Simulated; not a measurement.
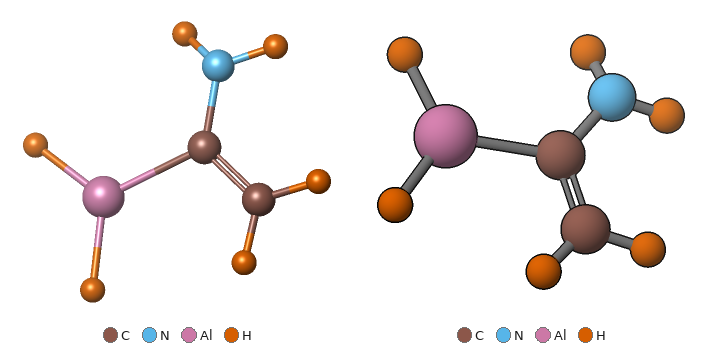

Both panels show the same species.

Computed geometry: PBE0-D4/def2-TZVP optimisation.

**Which formula does it have?**

C2H6AlN, 10 atoms: 2 carbon, 6 hydrogen, 1 aluminium and 1 nitrogen.

**Name some functional groups or characteristic bonds that it holds.**

Among them: alkene.

**How many atoms are distinct by symmetry?**

10: 1 C, 1 C, 1 N, 1 Al, 1 H, 1 H, 1 H, 1 H, 1 H, 1 H.

**Count the bonded pairs by element.**

2 C–H, 2 N–H, 2 Al–H, 1 C–C, 1 C–N, 1 C–Al.

**What is its SMILES?**

C=[C](N)[AlH2]

More results for the same structure follow; atom numbers are the same in all pictures, views and colours differ.

### Shape

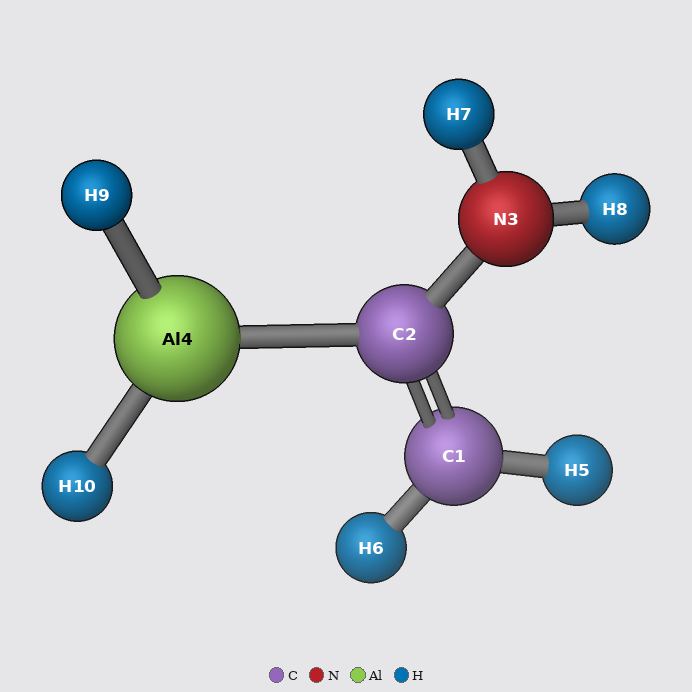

List the bonds and their lengths.

```json
{"bond": "C1–C2", "length (Å)": "1.348"}
{"bond": "C1–H5", "length (Å)": "1.090"}
{"bond": "C1–H6", "length (Å)": "1.083"}
{"bond": "C2–N3", "length (Å)": "1.380"}
{"bond": "C2–Al4", "length (Å)": "1.947"}
{"bond": "N3–H7", "length (Å)": "1.004"}
{"bond": "N3–H8", "length (Å)": "1.009"}
{"bond": "Al4–H9", "length (Å)": "1.592"}
{"bond": "Al4–H10", "length (Å)": "1.583"}
```

### Charges

The questions are on Mulliken charges. Properties computed with RKS ωB97M-V/def2-TZVPP.

Give the Mulliken charges atom by atom.

| atom | value (e) |
| --- | --- |
| C1 | −0.28 |
| C2 | −0.03 |
| N3 | −0.26 |
| Al4 | 0.39 |
| H5 | 0.07 |
| H6 | 0.09 |
| H7 | 0.13 |
| H8 | 0.11 |
| H9 | −0.12 |
| H10 | −0.11 |

### Dipole moment

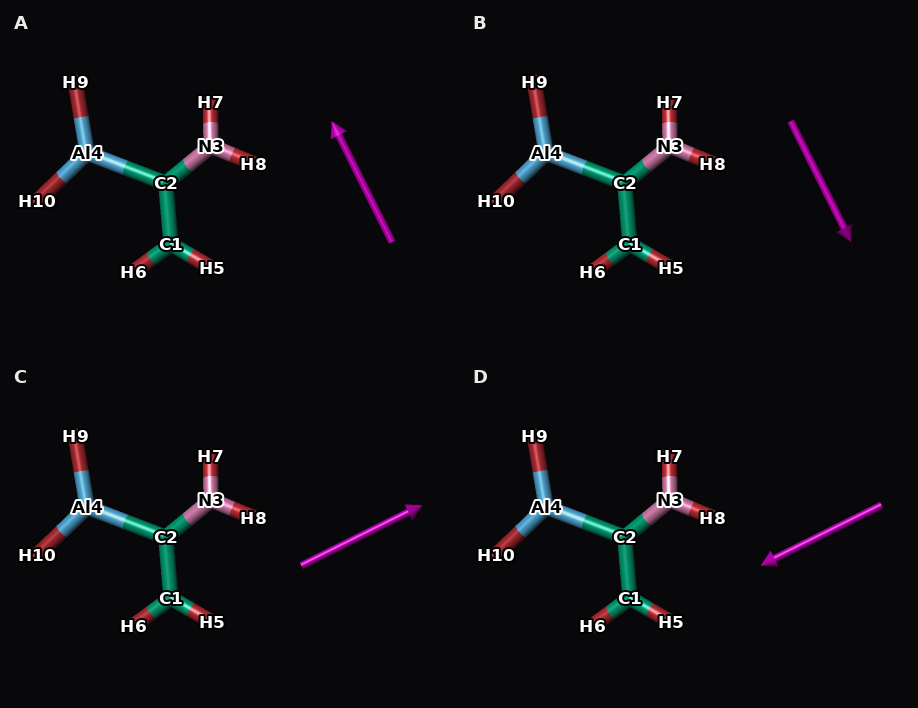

The same molecule four times, each with an arrow. Level of theory: RKS PBE-D4/def2-TZVPP.

**Which arrow points along the dipole moment, from the negative to the positive end?**

C. The dipole moment is 1.72 D; it points from the side of H10 to the side of H8 (the outermost atoms at the two ends).

### Vibrations

Harmonic vibrations computed with RKS PBE0-D4/def2-TZVP at a stationary point of the same level.

**List the wavenumbers.**

24 modes: 127, 178, 291, 352, 423, 480, 525, 609, 616, 747, 779, 853, 1014, 1116, 1325, 1441, 1624, 1659, 1904, 1938, 3113, 3227, 3573, 3699 cm⁻¹.

Mulliken values depend strongly on the basis set and can even reverse the polarity of a bond.

Wall times with 10 atoms in the input: PBE-D4/def2-TZVPP single point, 3.3 s; wB97M-V/def2-TZVPP single point, 13 s; PBE0-D4/def2-TZVP relaxation, 33 s; PBE0-D4/def2-TZVP vibrational analysis, 2.6 min. They ran on 2 threads of Arm Neoverse V1. Launch command: `dft run in.yaml --threads 2 --pin off --events-out ev --progress --plain --max-ram 4352MiB`. Each time covers all that its run computed. The hosts were shared, so the times are rough. The program was a development build.
